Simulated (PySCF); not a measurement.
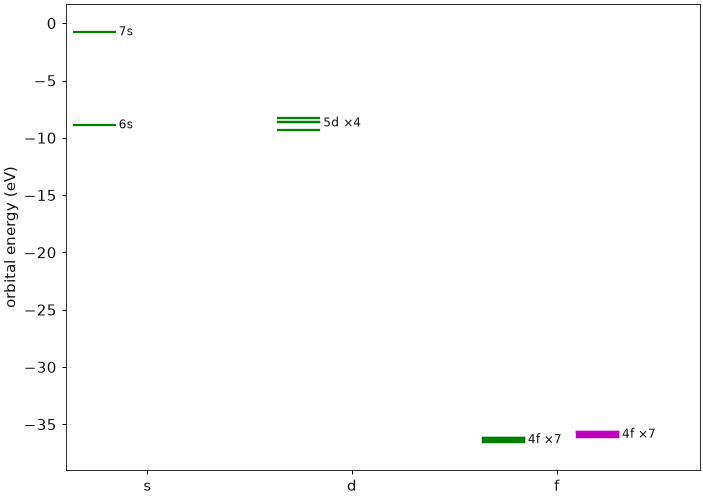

Orbital energies of the mean field, from the top down to −36.5 eV, by angular momentum, α spin at the left of each column and β at the right; ×n counts the orbitals under one label. Empty levels that the record names by l alone aren't drawn. The highest filled orbital is 7s α at −0.787 eV, the lowest empty one d α at −7.89 eV.

**Atomic calculation for W**

System: W, configuration 1s2 2s2 2p6 3s2 3p6 3d10 4s2 4p6 4d10 4f14 5s2 5p6 5d4 6s1 7s1, multiplicity 7.
Method: unrestricted r2SCAN, ANO-RCC-VTZP, spin-free X2C-1e, Gaussian nucleus (PySCF).

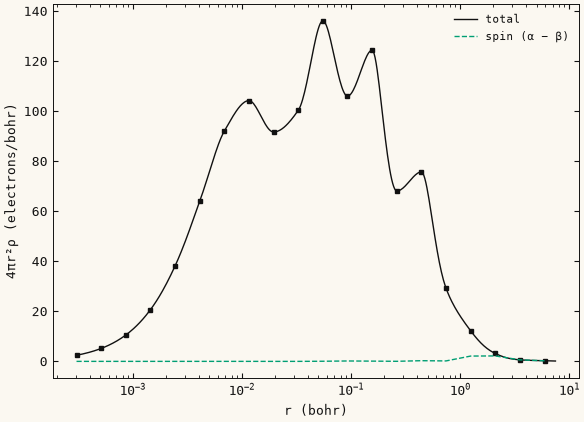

Spherically averaged radial density 4πr²ρ of the mean field and its spin part; markers are the stored points, which are sparse, and the line is a monotone interpolation between them. The largest stored value is 136 electrons/bohr at r = 0.055 bohr. Root-mean-square radii of the shells: 4f 0.682, 5s 1.14, 5p 1.33, 5d 2.16, 6s 3.16, 7s 6.89 bohr.

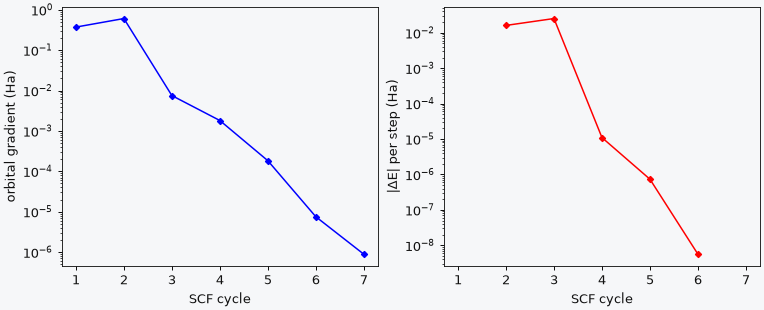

Convergence: orbital gradient and change of the energy from step to step (the smallest changes aren't drawn) against the SCF cycle. The residual falls almost steadily, with no more than small rises or pauses. It goes from 0.37 to 8.9×10⁻⁷ in 7 steps.

These pictures come from the run below.

### Input
```python
from pyscf import gto, scf, dft, mp, cc
import basis_set_exchange as bse
mol = gto.M(atom="W 0 0 0", charge=0, spin=6, symmetry="D2h",
            basis=gto.basis.parse(bse.get_basis("ANO-RCC-VTZP", elements=["W"], fmt="nwchem")),
            nucmod="G")
mf = dft.UKS(mol, xc="R2SCAN").sfx2c1e()
mf.irrep_nelec = {'Ag': (12, 9), 'B1g': (3, 2), 'B2g': (3, 2), 'B3g': (3, 2), 'Au': (1, 1), 'B1u': (6, 6), 'B2u': (6, 6), 'B3u': (6, 6)}
mf.kernel()
```

The script is an equivalent of what the driver set up; the driver started from orbitals of its own, so the log can be shorter than this script's would be, and it computed the properties (radii, ⟨L²⟩, response) afterwards. It held the occupations shell by shell, which the script's counts by irreducible representation don't always enforce.

### Output (extracts)
```
damping factor = 0
level_shift factor = 0
DIIS = <class 'pyscf.scf.diis.CDIIS'>
diis_start_cycle = 1
diis_space = 10
diis_damp = 0
SCF conv_tol = 1e-09
SCF conv_tol_grad = None
number electrons alpha = 40  beta = 34
XC functionals = R2SCAN
    J. W. Furness, A. D. Kaplan, J. Ning, J. P. Perdew, and J. Sun.,  J. Phys. Chem. Lett. 11, 8208-8215 (2020)
    J. W. Furness, A. D. Kaplan, J. Ning, J. P. Perdew, and J. Sun.,  J. Phys. Chem. Lett. 11, 9248-9248 (2020)
    J. W. Furness, A. D. Kaplan, J. Ning, J. P. Perdew, and J. Sun.,  J. Phys. Chem. Lett. 11, 8208-8215 (2020)
    J. W. Furness, A. D. Kaplan, J. Ning, J. P. Perdew, and J. Sun.,  J. Phys. Chem. Lett. 11, 9248-9248 (2020)
cycle= 1 E= -16142.8702580373  delta_E= -0.0186  |g|= 0.372  |ddm|= 0.178
cycle= 2 E= -16142.8541149551  delta_E= 0.0161  |g|= 0.606  |ddm|= 0.125
cycle= 3 E= -16142.8793675302  delta_E= -0.0253  |g|= 0.0075  |ddm|= 0.0837
cycle= 4 E= -16142.8793785188  delta_E= -1.1e-05  |g|= 0.00181  |ddm|= 0.00464
cycle= 5 E= -16142.8793792523  delta_E= -7.34e-07  |g|= 0.000183  |ddm|= 0.00101
cycle= 6 E= -16142.8793792579  delta_E= -5.61e-09  |g|= 7.5e-06  |ddm|= 8.18e-05
cycle= 7 E= -16142.8793792579  delta_E= -4.37e-11  |g|= 8.86e-07  |ddm|= 6.56e-06
converged SCF energy = -16142.8793792579  <S^2> = 12.003842  2S+1 = 7.0010976
```

### Summary

```tsv
quantity	value
outcome	converged
total energy	−16142.8794 hartree
⟨S²⟩	12.004
⟨L²⟩	6.01
SCF iterations	7
hardware	1 CPU thread, shared host
CPU time	14 s (integrals apart)
```

### Remarks

The driver held the occupations shell by shell, and empty d and p levels lie below the filled 7s. The script shown fixes the counts by irreducible representation only, so by itself it can fall to another configuration. Radii and densities are those of the two-component orbitals, without the picture-change correction, so the innermost s shells come out slightly too small (about 1 % for 1s near Z = 40, more for heavier atoms). This is not the ground configuration of the species.
